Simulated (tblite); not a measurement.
## Frequency calculation, with input and output: C₅H₈FGe

- system: C₅H₈FGe, multiplicity 2, SMILES FCC1=[C][CH2][GeH2][CH2]1
- method: GFN2-xTB harmonic vibrations, gas phase (tblite 0.8.0)

It belongs to a series of runs on one base structure; here: H removed from sp2 C.

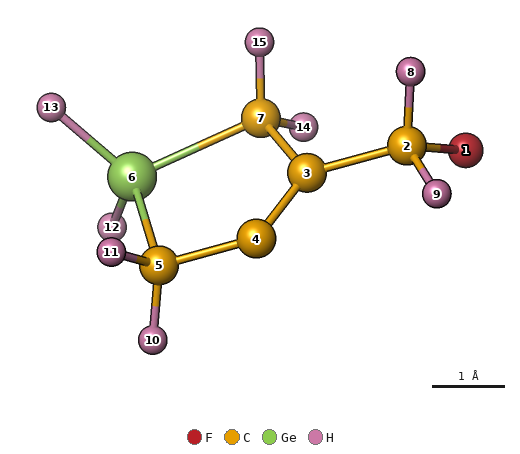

The structure (ball-and-stick view, seen at a tilt; atoms are numbered from 1 in the order of the input). Sticks mark near contacts. Bond lengths as drawn: C–C 1.31 to 1.53 Å, C–F 1.38 Å, C–Ge 1.99 to 2.04 Å, C–H 1.09 to 1.10 Å and Ge–H 1.51 Å.

Summary

```tsv
quantity	value
outcome	converged
total energy	−579.8651 eV
zero-point energy	66.6190 kcal/mol
hardware	1 CPU thread, shared host
peak memory	0.18 GiB
```

Input
```
{"job": {"kind": "ir", "xc": "GFN2-xTB", "basis": "xTB"}, "charge": 0, "multiplicity": 2}
F      2.889782     0.459434    -0.669999
C      2.216180    -0.578260    -0.056667
C      0.738028    -0.345779    -0.085075
C     -0.154795    -1.175453    -0.553226
C     -1.592670    -1.000973    -0.570026
Ge    -1.730673     0.862103     0.247024
C      0.240329     0.982288     0.489810
H      2.592405    -0.615044     0.974134
H      2.487790    -1.493513    -0.590608
H     -2.000176    -1.034906    -1.579939
H     -2.105642    -1.750649     0.032786
H     -2.314362     1.903086    -0.678247
H     -2.515279     0.915250     1.538090
H      0.698198     1.809707    -0.053754
H      0.546469     1.070699     1.533787
```

The first line tells a small driver script what to run in tblite; the rest is the geometry in Å.

Command:
```bash
OMP_NUM_THREADS=1 python <driver script> task.json out
```

What the program printed
```
mode    cm-1     km/mol
  1      58.2      4.20
  2      63.2      1.85
  3     153.9      7.18
  4     241.4      9.39
  5     300.8      6.00
  6     332.5      0.03
  7     375.3     19.52
  8     436.9      6.95
  9     490.8      0.97
 10     511.5      5.87
 11     548.1    127.88
 12     605.4      7.27
 13     682.1     57.48
 14     737.3     97.10
 15     779.1      2.17
 16     813.5    203.83
 17     839.5     30.82
 18     931.8      3.86
 19     998.9     97.44
 20    1040.9      1.27
 21    1051.8     13.78
 22    1076.8     23.16
 23    1113.2     12.24
 24    1129.6     11.66
 25    1181.8     11.84
 26    1210.2     13.38
 27    1305.9     15.85
 28    1422.9      3.20
 29    1429.2      3.49
 30    1433.1      0.37
 31    1757.4     37.88
 32    1875.6    265.04
 33    1964.9    550.42
 34    2906.1     35.40
 35    2945.4     35.82
 36    2955.3     26.74
 37    2959.7     25.75
 38    2967.8     10.41
 39    2972.6     29.78
```

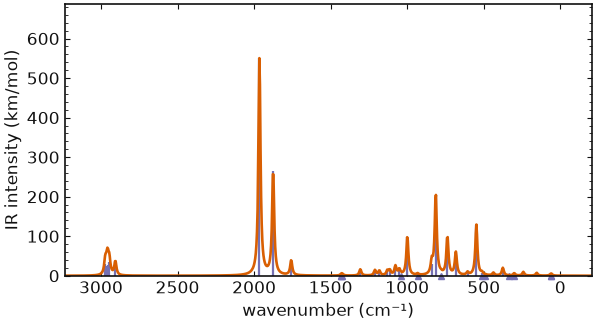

Harmonic infrared spectrum, unscaled: sticks (degenerate modes added up, dark ones marked on the axis) with a Lorentzian envelope of 16 cm⁻¹ full width, scaled to the tallest stick. 39 modes from 58 to 2973 cm⁻¹, none imaginary. The strongest line is at 1965 cm⁻¹ (550 km/mol).

Run time: the GFN2-xTB harmonic vibrations run behind this (15 atoms in its input) took 0.41 s (wall time) on one thread of Arm Neoverse V2. The machine was shared, so the time is rough.
